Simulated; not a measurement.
# Cu32O15 (charge +1): geometry relaxation (part 1 of 2)

The run: geometry relaxation of Cu32O15 (defect cell, 47 atoms in the cell, total charge +1). Method and program: DFT, PBEsol, PAW, plane waves.

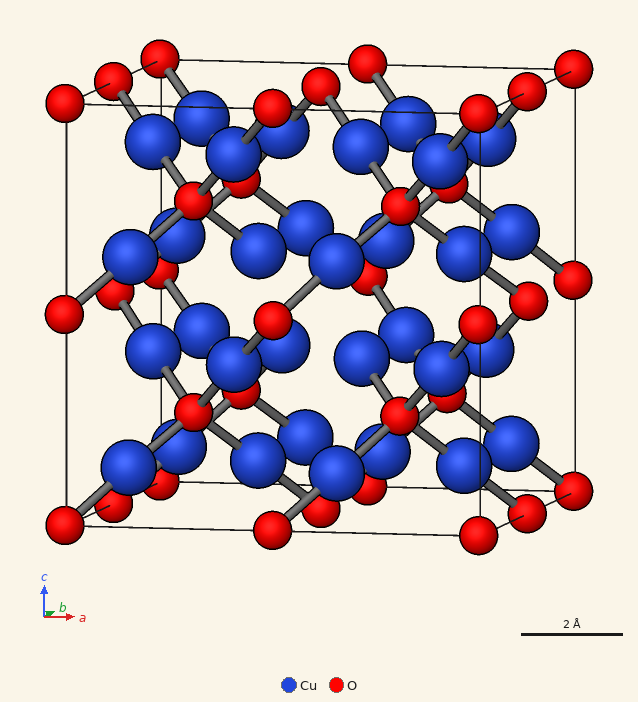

Figure 1. The starting structure (ball-and-stick view of the cell of the calculation, seen slightly off an axis). Near neighbours in the crystal (not all of them lie inside the picture): Cu has 2 O at 1.76 to 1.89 Å; Cu has 1 O at 1.77 to 1.87 Å; O has 4 Cu at 1.76 to 1.89 Å.

Input:
```yaml
crystal:
  lattice:
    - [8.444739, 0.000000, 0.000000]
    - [0.000000, 8.444739, 0.000000]
    - [0.000000, 0.000000, 8.444739]
  atoms:
    - { symbol: Cu, position: [0.121440, 0.126726, 0.127759] }
    - { symbol: Cu, position: [0.126310, 0.123016, 0.627141] }
    - { symbol: Cu, position: [0.128133, 0.624819, 0.125029] }
    - { symbol: Cu, position: [0.124529, 0.624499, 0.625233] }
    - { symbol: Cu, position: [0.624853, 0.125550, 0.126077] }
    - { symbol: Cu, position: [0.623392, 0.128808, 0.628707] }
    - { symbol: Cu, position: [0.622172, 0.618624, 0.125982] }
    - { symbol: Cu, position: [0.629749, 0.624588, 0.625446], spin: 0.75 }
    - { symbol: Cu, position: [0.377127, 0.375817, 0.124520] }
    - { symbol: Cu, position: [0.378425, 0.375643, 0.621064], spin: 0.75 }
    - { symbol: Cu, position: [0.377320, 0.872659, 0.126794] }
    - { symbol: Cu, position: [0.378633, 0.872679, 0.622879] }
    - { symbol: Cu, position: [0.875111, 0.375823, 0.124139] }
    - { symbol: Cu, position: [0.874448, 0.377993, 0.625674] }
    - { symbol: Cu, position: [0.874379, 0.877062, 0.123125] }
    - { symbol: Cu, position: [0.875839, 0.874885, 0.625388] }
    - { symbol: Cu, position: [0.377423, 0.120636, 0.378606] }
    - { symbol: Cu, position: [0.375995, 0.121969, 0.876500] }
    - { symbol: Cu, position: [0.377591, 0.627208, 0.371251], spin: 0.75 }
    - { symbol: Cu, position: [0.376120, 0.625621, 0.879214] }
    - { symbol: Cu, position: [0.877538, 0.127207, 0.379750] }
    - { symbol: Cu, position: [0.874303, 0.126256, 0.871773] }
    - { symbol: Cu, position: [0.872150, 0.620926, 0.373411] }
    - { symbol: Cu, position: [0.875604, 0.625953, 0.872686] }
    - { symbol: Cu, position: [0.123402, 0.375993, 0.377263] }
    - { symbol: Cu, position: [0.123021, 0.374621, 0.873460] }
    - { symbol: Cu, position: [0.126652, 0.874526, 0.373077] }
    - { symbol: Cu, position: [0.126312, 0.873163, 0.876332] }
    - { symbol: Cu, position: [0.628237, 0.374771, 0.372158], spin: 0.75 }
    - { symbol: Cu, position: [0.626203, 0.372401, 0.874265] }
    - { symbol: Cu, position: [0.620250, 0.874552, 0.375384] }
    - { symbol: Cu, position: [0.624650, 0.877764, 0.875050] }
    - { symbol: O, position: [0.996705, 0.999350, 0.001071] }
    - { symbol: O, position: [0.994802, 0.000324, 0.500911] }
    - { symbol: O, position: [0.998910, 0.500820, 0.000264] }
    - { symbol: O, position: [0.002498, 0.499701, 0.504195] }
    - { symbol: O, position: [0.498149, 0.001390, 0.001324] }
    - { symbol: O, position: [0.499254, 0.002061, 0.498187] }
    - { symbol: O, position: [0.500353, 0.500612, 0.000551] }
    - { symbol: O, position: [0.250117, 0.250268, 0.248374] }
    - { symbol: O, position: [0.249894, 0.249799, 0.749740] }
    - { symbol: O, position: [0.251582, 0.744890, 0.249520] }
    - { symbol: O, position: [0.249221, 0.755111, 0.748386] }
    - { symbol: O, position: [0.747982, 0.252177, 0.251618] }
    - { symbol: O, position: [0.749976, 0.251398, 0.748752] }
    - { symbol: O, position: [0.747876, 0.750501, 0.252574] }
    - { symbol: O, position: [0.751766, 0.751820, 0.749316] }
  symmetry: { detect: false }
kpoints:
  mp_grid: { grid: [1, 1, 1], shift: [0.25, 0.25, 0.25] }
hamiltonian:
  xc: pbesol
total_charge: 1
magnetization:
  spin_polarized: true
scf:
  occupations: { method: fermi_dirac, width: 0.01 }
relax:
  f_tol: 0.03
  max_steps: 80
  escape_saddle: false
  adjacent_minimum: "off"
output:
  forces: true
  eigenvalues: true
  populations: true
  charged_corrections: { epsilon: 7.5 }
```

Run as:
```bash
dft run in.yaml --threads 4 --pin off --max-ram 42750MiB --runs-dir r --events-out ev --progress --plain --backend cuda --devices 0, --max-vram 37GiB
```

The program's output:
```
Pseudopotentials: kind: paw
Functional definition: PBEsol
  exchange = pbesol_x
  correlation = pbesol_c
Crystal: 47 atoms, lattice volume = 602.225 Å³
Basis set: ecut = 420 eV, 11753 PW (Γ), exchange–correlation on 120×120×120 points (8 copies of the dense FFT grid, shifted against one another)
Bands: 420, of which v1, the nominal top of the filled ones, is band 349 counted from 1 (348 counted from 0)
Symmetry: 1 space group operations
k-points: 1
Non-local potential: Cu, projectors of the file, l = 0: 3, l = 1: 2, l = 2: 3, l = 3: 1
Non-local potential: O, projectors of the file, l = 0: 2, l = 1: 2, l = 2: 1
PAW form: soft (Blöchl's): semilocal exchange-correlation on the pseudo side does not see the compensation charge
PAW frozen core: Cu, regenerated for the run's functional, and the local potential with it (the file was generated under x = pbe(κ = 0.804, μ = 0.2195149727645171), c = pbe(β = 0.06672455060314922))
PAW frozen core: O, regenerated for the run's functional, and the local potential with it (the file was generated under x = pbe(κ = 0.804, μ = 0.2195149727645171), c = pbe(β = 0.06672455060314922))
PAW one-centre angular grid: Cu, 590 points (default); XC on 64 Gauss nodes
PAW one-centre angular grid: O, 110 points (default); XC on 64 Gauss nodes
Initial density: superposition of atomic densities (chi_scale 0.1, normalization cell, long waves kept (reshape's long-wave potential 0.44 eV rms))
Starting moments: Σ|m| = 3 μB on 4 of 47 sites
Initial wavefunctions: pseudopotential atomic-orbital guess
Functional: x = pbesol(κ = 0.804, μ = 0.12345679012345678), c = pbesol(β = 0.046)
SCF iter   1: F=—  HF=-219244.522930 eV  |F-HF|=—  |Δ(HF+E_count)|=         —  Δρ=5.44e-2 (↑4.86e-2 ↓5.44e-2)  dr2=4.50e1  dr2_m=4.05e0  M=0.146 μB ∫|m|=0.532 μB  β_m=0.30  ethr=3.10e-3  ⟨swp⟩=4.0  Hψ=2488  notcnv=0  defer=71
preconditioner: auto → Kerker (q_TF=auto, 2.796 Å⁻¹)  [metal: Δε(μ)=0.006 eV  Ē_g=9.744 eV  σ=0.010 eV  W_gap=0.15  n_scr=250 (ndim 8)  ℏωp=31.8 eV  f_vac=0.002  D(μ)=48.94/eV (n_scr^D=586)]
spin=Collinear: Kerker preconditioning applied to the charge; magnetization (m = ρ↑ − ρ↓) channel mixes plain (no charge-response kernel on spin).
SCF iter   2: F=—  HF=-219241.671210 eV  |F-HF|=—  |Δ(HF+E_count)|=    2.85e0  Δρ=3.09e-2 (↑3.09e-2 ↓2.74e-2)  dr2=1.56e1  dr2_m=2.04e0  M=0.262 μB ∫|m|=0.594 μB  β_m=0.30  ethr=3.10e-3  ⟨swp⟩=3.0  Hψ=1398  notcnv=0  defer=134
SCF iter   3: F=—  HF=-219241.253941 eV  |F-HF|=—  |Δ(HF+E_count)|=   4.17e-1  Δρ=2.10e-2 (↑1.82e-2 ↓2.10e-2)  dr2=8.72e0  dr2_m=1.12e0  M=0.331 μB ∫|m|=0.572 μB  β_m=0.30  ethr=2.23e-3  ⟨swp⟩=2.0  Hψ=1050  notcnv=0  defer=134
SCF iter   4: F=—  HF=-219240.972495 eV  |F-HF|=—  |Δ(HF+E_count)|=   2.81e-1  Δρ=1.36e-2 (↑1.36e-2 ↓1.26e-2)  dr2=4.52e0  dr2_m=5.92e-1  M=0.462 μB ∫|m|=0.649 μB  β_m=0.30  ethr=1.25e-3  ⟨swp⟩=2.0  Hψ=854  notcnv=0  defer=134
SCF iter   5: F=—  HF=-219239.824381 eV  |F-HF|=—  |Δ(HF+E_count)|=    1.15e0  Δρ=1.23e-2 (↑1.23e-2 ↓1.03e-2)  dr2=1.07e0  dr2_m=2.92e-1  M=0.650 μB ∫|m|=0.795 μB  β_m=0.30  ethr=6.48e-4  ⟨swp⟩=2.5  Hψ=1048  notcnv=0  defer=134
SCF iter   6: F=—  HF=-219239.942603 eV  |F-HF|=—  |Δ(HF+E_count)|=   1.18e-1  Δρ=9.34e-3 (↑9.34e-3 ↓7.40e-3)  dr2=6.25e-1  dr2_m=1.65e-1  M=0.712 μB ∫|m|=0.835 μB  β_m=0.30  ethr=1.53e-4  ⟨swp⟩=2.0  Hψ=993  notcnv=0  defer=134
SCF iter   7: F=—  HF=-219240.185033 eV  |F-HF|=—  |Δ(HF+E_count)|=   2.42e-1  Δρ=5.41e-3 (↑5.41e-3 ↓4.17e-3)  dr2=2.66e-1  dr2_m=9.70e-2  M=0.765 μB ∫|m|=0.876 μB  β_m=0.30  ethr=8.97e-5  ⟨swp⟩=2.5  Hψ=1029  notcnv=0  defer=134
SCF iter   8: F=—  HF=-219240.105420 eV  |F-HF|=—  |Δ(HF+E_count)|=   7.96e-2  Δρ=4.42e-3 (↑2.77e-3 ↓4.42e-3)  dr2=8.11e-2  dr2_m=5.43e-2  M=0.810 μB ∫|m|=0.909 μB  β_m=0.30  ethr=3.82e-5  ⟨swp⟩=3.0  Hψ=1042  notcnv=0  defer=134
SCF iter   9: F=—  HF=-219240.097851 eV  |F-HF|=—  |Δ(HF+E_count)|=   7.57e-3  Δρ=3.73e-3 (↑2.15e-3 ↓3.73e-3)  dr2=5.01e-2  dr2_m=3.29e-2  M=0.846 μB ∫|m|=0.942 μB  β_m=0.30  ethr=1.16e-5  ⟨swp⟩=2.5  Hψ=1073  notcnv=0  defer=134
Mixer restart at iter 9: flushing history
spin-set hold released at iteration 9 (site moments contracting): the magnetisation degrees of freedom join the quasi-Newton model from the next iteration; the mixer history was flushed
SCF iter  10: F=—  HF=-219240.124501 eV  |F-HF|=—  |Δ(HF+E_count)|=   2.67e-2  Δρ=2.59e-3 (↑1.72e-3 ↓2.59e-3)  dr2=2.18e-2  dr2_m=1.83e-2  M=0.871 μB ∫|m|=0.964 μB  β_m=0.65  ethr=7.18e-6  ⟨swp⟩=2.5  Hψ=1028  notcnv=0  defer=134
SCF iter  11: F=—  HF=-219240.153294 eV  |F-HF|=—  |Δ(HF+E_count)|=   2.88e-2  Δρ=4.41e-3 (↑2.60e-3 ↓4.41e-3)  dr2=2.40e-1  dr2_m=6.73e-3  M=0.926 μB ∫|m|=1.025 μB  β_m=0.21  ethr=3.12e-6  ⟨swp⟩=3.0  Hψ=1551  notcnv=0  defer=134  recentre
SCF iter  12: F=—  HF=-219240.120215 eV  |F-HF|=—  |Δ(HF+E_count)|=   3.31e-2  Δρ=1.57e-3 (↑1.04e-3 ↓1.57e-3)  dr2=1.27e-2  dr2_m=6.16e-3  M=0.908 μB ∫|m|=1.001 μB  β_m=0.48  ethr=3.12e-6  ⟨swp⟩=3.5  Hψ=1556  notcnv=0  defer=129
SCF iter  13: F=—  HF=-219240.127552 eV  |F-HF|=—  |Δ(HF+E_count)|=   7.34e-3  Δρ=5.88e-4 (↑5.67e-4 ↓5.88e-4)  dr2=5.59e-3  dr2_m=3.01e-5  M=0.947 μB ∫|m|=1.051 μB  β_m=0.38  ethr=1.82e-6  ⟨swp⟩=3.0  Hψ=1558  notcnv=0  defer=124
SCF iter  14: F=—  HF=-219240.128012 eV  |F-HF|=—  |Δ(HF+E_count)|=   4.61e-4  Δρ=1.85e-4 (↑1.85e-4 ↓1.55e-4)  dr2=1.93e-3  dr2_m=4.80e-5  M=0.947 μB ∫|m|=1.051 μB  β_m=0.61  ethr=8.02e-7  ⟨swp⟩=2.0  Hψ=1056  notcnv=0  defer=124
SCF iter  15: F=—  HF=-219240.128045 eV  |F-HF|=—  |Δ(HF+E_count)|=   3.29e-5  Δρ=1.19e-4 (↑1.11e-4 ↓1.19e-4)  dr2=1.38e-3  dr2_m=1.80e-5  M=0.947 μB ∫|m|=1.053 μB  β_m=0.73  ethr=2.77e-7  ⟨swp⟩=2.0  Hψ=1013  notcnv=0  defer=124
SCF iter  16: F=—  HF=-219240.128132 eV  |F-HF|=—  |Δ(HF+E_count)|=   8.64e-5  Δρ=3.27e-4 (↑2.76e-4 ↓3.27e-4)  dr2=1.76e-3  dr2_m=9.23e-6  M=0.949 μB ∫|m|=1.056 μB  β_m=0.53  ethr=1.99e-7  ⟨swp⟩=2.0  Hψ=1412  notcnv=0  defer=124
SCF iter  17: F=—  HF=-219240.127843 eV  |F-HF|=—  |Δ(HF+E_count)|=   2.89e-4  Δρ=9.26e-5 (↑9.26e-5 ↓7.47e-5)  dr2=3.09e-4  dr2_m=4.07e-6  M=0.950 μB ∫|m|=1.058 μB  β_m=0.54  ethr=1.99e-7  ⟨swp⟩=2.0  Hψ=1336  notcnv=0  defer=124
SCF iter  18: F=—  HF=-219240.127830 eV  |F-HF|=—  |Δ(HF+E_count)|=   1.26e-5  Δρ=8.33e-5 (↑8.33e-5 ↓7.26e-5)  dr2=1.56e-4  dr2_m=4.02e-6  M=0.950 μB ∫|m|=1.059 μB  β_m=0.55  ethr=4.43e-8  ⟨swp⟩=2.0  Hψ=1029  notcnv=0  defer=124
SCF iter  19: F=—  HF=-219240.127822 eV  |F-HF|=—  |Δ(HF+E_count)|=   8.64e-6  Δρ=5.90e-5 (↑4.81e-5 ↓5.90e-5)  dr2=6.61e-5  dr2_m=1.64e-6  M=0.950 μB ∫|m|=1.059 μB  β_m=0.47  ethr=2.24e-8  ⟨swp⟩=2.0  Hψ=1033  notcnv=0  defer=124
SCF iter  20: F=—  HF=-219240.127818 eV  |F-HF|=—  |Δ(HF+E_count)|=   4.08e-6  Δρ=5.28e-5 (↑3.07e-5 ↓5.28e-5)  dr2=3.54e-5  dr2_m=1.55e-6  M=0.949 μB ∫|m|=1.058 μB  β_m=0.40  ethr=9.48e-9  ⟨swp⟩=2.0  Hψ=1178  notcnv=0  defer=124
relax step   1: F+E_penalty+E_count = -219240.12781418 eV  Δ(F+E_penalty+E_count) = +0.000e0 eV  max|allowed force component| = 1.746e0 eV/Å  Δτ_max = 0.0000 Å  (23 SCF iters, dr2 threshold 2.25e-5 eV, accepted)
Initial density: handed on by an earlier stage of this run
Starting moments: Σ|m| = 3 μB on 4 of 47 sites; this step starts from the density that it was given
Initial wavefunctions: those handed on with the density
preconditioner: auto → Resta (q_TF=auto, 2.796 Å⁻¹)  ε∞=11.3  [insulator: Δε(μ)=0.073 eV  Ē_g=9.907 eV  σ=0.010 eV  W_gap=0.95  n_scr=250 (ndim 8)  ℏωp=31.8 eV  f_vac=0.014  D(μ)=4.92/eV (n_scr^D=18)  ε∞_Penn≈11.3]
spin=Collinear: Resta preconditioning applied to the charge; magnetization (m = ρ↑ − ρ↓) channel mixes plain (no charge-response kernel on spin).
relax step   2: F+E_penalty+E_count = -219241.30507496 eV  Δ(F+E_penalty+E_count) = -1.177e0 eV  max|allowed force component| = 1.239e0 eV/Å  Δτ_max = 0.1532 Å  (10 SCF iters, dr2 threshold 1.00e-4 eV, accepted)
preconditioner: auto → Resta (q_TF=auto, 2.796 Å⁻¹)  ε∞=11.3  [insulator: Δε(μ)=0.077 eV  Ē_g=9.886 eV  σ=0.010 eV  W_gap=0.96  n_scr=250 (ndim 8)  ℏωp=31.8 eV  f_vac=0.016  D(μ)=4.13/eV (n_scr^D=18)  ε∞_Penn≈11.3]
spin=Collinear: Resta preconditioning applied to the charge; magnetization (m = ρ↑ − ρ↓) channel mixes plain (no charge-response kernel on spin).
relax step   3: F+E_penalty+E_count = -219242.07077133 eV  Δ(F+E_penalty+E_count) = -7.657e-1 eV  max|allowed force component| = 1.196e-1 eV/Å  Δτ_max = 0.1908 Å  (10 SCF iters, dr2 threshold 9.59e-5 eV, accepted)
preconditioner: auto → Resta (q_TF=auto, 2.796 Å⁻¹)  ε∞=11.3  [insulator: Δε(μ)=0.080 eV  Ē_g=9.892 eV  σ=0.010 eV  W_gap=0.96  n_scr=250 (ndim 8)  ℏωp=31.8 eV  f_vac=0.016  D(μ)=3.52/eV (n_scr^D=6)  ε∞_Penn≈11.3]
spin=Collinear: Resta preconditioning applied to the charge; magnetization (m = ρ↑ − ρ↓) channel mixes plain (no charge-response kernel on spin).
SCF iter  12: F=—  HF=-219242.074607 eV  |F-HF|=—  |Δ(HF+E_count)|=   8.62e-8  Δρ=3.80e-6 (↑2.92e-6 ↓3.80e-6)  dr2=1.64e-7  dr2_m=2.84e-9  M=0.965 μB ∫|m|=1.083 μB  β_m=0.41  ethr=9.40e-11  ⟨swp⟩=2.0  Hψ=1249  notcnv=0  defer=134
SCF iter  13: F=-219242.074607 eV  HF=-219242.074607 eV  |F-HF|=1.14e-8  |Δ(HF+E_count)|=   1.69e-9  Δρ=1.17e-6 (↑1.17e-6 ↓1.13e-6)  dr2=3.72e-8  dr2_m=4.64e-10  M=0.965 μB ∫|m|=1.083 μB  ethr=1.43e-11  ⟨swp⟩=8.0  Hψ=3113  notcnv=0
SCF 4 converged in 13 iterations: F = -219242.074607 eV  dr2 = 3.72e-8
  greatest PAW one-centre occupation: 1.000 electrons in one spin orbital (limit 2), on the Cu atom at site 18 (counted from 0), in its partial waves of l = 0
relax step   4: F+E_penalty+E_count = -219242.07460651 eV  Δ(F+E_penalty+E_count) = -3.835e-3 eV  max|allowed force component| = 6.614e-2 eV/Å  Δτ_max = 0.0631 Å  (13 SCF iters, accepted)
SCF iter   1: F=—  HF=-219242.057680 eV  |F-HF|=—  |Δ(HF+E_count)|=         —  Δρ=4.07e-3 (↑4.07e-3 ↓2.44e-3)  dr2=1.42e-2  dr2_m=5.16e-2  M=0.965 μB ∫|m|=1.088 μB  β_m=0.30  ethr=1.95e-5  ⟨swp⟩=4.0  Hψ=1564  notcnv=0  defer=134
preconditioner: auto → Resta (q_TF=auto, 2.796 Å⁻¹)  ε∞=11.3  [insulator: Δε(μ)=0.080 eV  Ē_g=9.896 eV  σ=0.010 eV  W_gap=0.96  n_scr=250 (ndim 8)  ℏωp=31.8 eV  f_vac=0.016  D(μ)=3.45/eV (n_scr^D=6)  ε∞_Penn≈11.3]
spin=Collinear: Resta preconditioning applied to the charge; magnetization (m = ρ↑ − ρ↓) channel mixes plain (no charge-response kernel on spin).
SCF iter   2: F=—  HF=-219242.062847 eV  |F-HF|=—  |Δ(HF+E_count)|=   5.17e-3  Δρ=2.86e-3 (↑2.86e-3 ↓1.70e-3)  dr2=6.22e-3  dr2_m=2.53e-2  M=0.965 μB ∫|m|=1.086 μB  β_m=0.62  ethr=2.04e-6  ⟨swp⟩=2.0  Hψ=1316  notcnv=0  defer=134
SCF iter   3: F=—  HF=-219242.085376 eV  |F-HF|=—  |Δ(HF+E_count)|=   2.25e-2  Δρ=1.76e-3 (↑1.48e-3 ↓1.76e-3)  dr2=4.69e-2  dr2_m=5.18e-4  M=0.965 μB ∫|m|=1.082 μB  β_m=0.43  ethr=8.92e-7  ⟨swp⟩=3.0  Hψ=1414  notcnv=0  defer=134
SCF iter   4: F=—  HF=-219242.085569 eV  |F-HF|=—  |Δ(HF+E_count)|=   1.94e-4  Δρ=1.39e-4 (↑9.74e-5 ↓1.39e-4)  dr2=2.84e-4  dr2_m=1.17e-5  M=0.965 μB ∫|m|=1.082 μB  β_m=0.49  ethr=8.92e-7  ⟨swp⟩=2.5  Hψ=1407  notcnv=0  defer=134
SCF iter   5: F=—  HF=-219242.072285 eV  |F-HF|=—  |Δ(HF+E_count)|=   1.33e-2  Δρ=1.13e-4 (↑9.69e-5 ↓1.13e-4)  dr2=2.11e-4  dr2_m=3.90e-6  M=0.965 μB ∫|m|=1.082 μB  β_m=0.48  ethr=4.07e-8  ⟨swp⟩=2.0  Hψ=1376  notcnv=0  defer=134
SCF iter   6: F=—  HF=-219242.072241 eV  |F-HF|=—  |Δ(HF+E_count)|=   4.34e-5  Δρ=4.38e-5 (↑3.68e-5 ↓4.38e-5)  dr2=4.36e-5  dr2_m=1.41e-6  M=0.965 μB ∫|m|=1.082 μB  β_m=0.61  ethr=3.03e-8  ⟨swp⟩=2.0  Hψ=1027  notcnv=0  defer=134
SCF iter   7: F=—  HF=-219242.078558 eV  |F-HF|=—  |Δ(HF+E_count)|=   6.32e-3  Δρ=5.10e-5 (↑4.68e-5 ↓5.10e-5)  dr2=4.32e-5  dr2_m=1.49e-7  M=0.965 μB ∫|m|=1.082 μB  β_m=0.61  ethr=6.26e-9  ⟨swp⟩=2.0  Hψ=1376  notcnv=0  defer=134
SCF iter   8: F=—  HF=-219242.078551 eV  |F-HF|=—  |Δ(HF+E_count)|=   6.93e-6  Δρ=1.55e-5 (↑1.49e-5 ↓1.55e-5)  dr2=5.35e-6  dr2_m=1.00e-8  M=0.965 μB ∫|m|=1.082 μB  β_m=0.60  ethr=6.20e-9  ⟨swp⟩=2.0  Hψ=1378  notcnv=0  defer=134
SCF iter   9: F=—  HF=-219242.078551 eV  |F-HF|=—  |Δ(HF+E_count)|=   2.84e-7  Δρ=1.52e-5 (↑1.35e-5 ↓1.52e-5)  dr2=3.95e-6  dr2_m=1.54e-8  M=0.965 μB ∫|m|=1.082 μB  β_m=0.52  ethr=7.67e-10  ⟨swp⟩=2.0  Hψ=1231  notcnv=0  defer=134
SCF iter  10: F=—  HF=-219242.078550 eV  |F-HF|=—  |Δ(HF+E_count)|=   3.96e-7  Δρ=6.73e-6 (↑6.37e-6 ↓6.73e-6)  dr2=8.50e-7  dr2_m=2.95e-9  M=0.965 μB ∫|m|=1.082 μB  β_m=0.49  ethr=5.67e-10  ⟨swp⟩=2.0  Hψ=1024  notcnv=0  defer=134
SCF iter  11: F=—  HF=-219242.078550 eV  |F-HF|=—  |Δ(HF+E_count)|=   5.46e-8  Δρ=3.48e-6 (↑3.15e-6 ↓3.48e-6)  dr2=1.91e-7  dr2_m=7.48e-10  M=0.965 μB ∫|m|=1.082 μB  β_m=0.43  ethr=1.22e-10  ⟨swp⟩=2.0  Hψ=1178  notcnv=0  defer=134
iter 12 did not close the SCF: its close was put off for a magnetic moment that had not settled (scf_convergence_deferred on its scf_iter line)
SCF iter  12: F=-219242.078550 eV  HF=-219242.078550 eV  |F-HF|=4.81e-8  |Δ(HF+E_count)|=   2.51e-8  Δρ=2.03e-6 (↑1.58e-6 ↓2.03e-6)  dr2=5.86e-8  dr2_m=9.07e-10  M=0.965 μB ∫|m|=1.082 μB  β_m=0.42  ethr=1.43e-11  ⟨swp⟩=9.0  Hψ=3172  notcnv=0
SCF iter  13: F=-219242.078550 eV  HF=-219242.078550 eV  |F-HF|=1.63e-9  |Δ(HF+E_count)|=   6.24e-8  Δρ=6.62e-7 (↑6.59e-7 ↓6.62e-7)  dr2=1.01e-8  dr2_m=1.56e-10  M=0.965 μB ∫|m|=1.082 μB  ethr=8.40e-12  ⟨swp⟩=2.0  Hψ=2050  notcnv=0
SCF 5 converged in 13 iterations: F = -219242.078550 eV  dr2 = 1.01e-8
  greatest PAW one-centre occupation: 1.000 electrons in one spin orbital (limit 2), on the Cu atom at site 9 (counted from 0), in its partial waves of l = 0
relax step   5: F+E_penalty+E_count = -219242.07855009 eV  Δ(F+E_penalty+E_count) = -3.944e-3 eV  max|allowed force component| = 1.681e-2 eV/Å  Δτ_max = 0.0476 Å  (13 SCF iters, accepted)
```

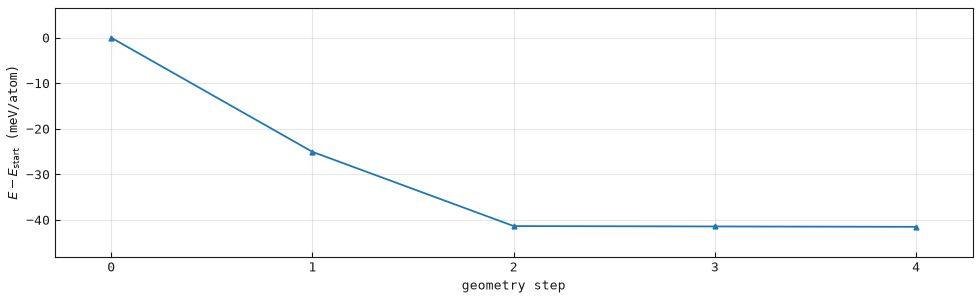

Figure 2. Progress of the relaxation, step by step (the first geometry is step 0 here and step 1 in the log).

The PBEsol relaxation behind this (47 atoms in its input) needed 12 s of wall time on one NVIDIA H100 GPU, with 4 threads of AMD EPYC 7R13. The host was shared with other jobs. The program was a development build.
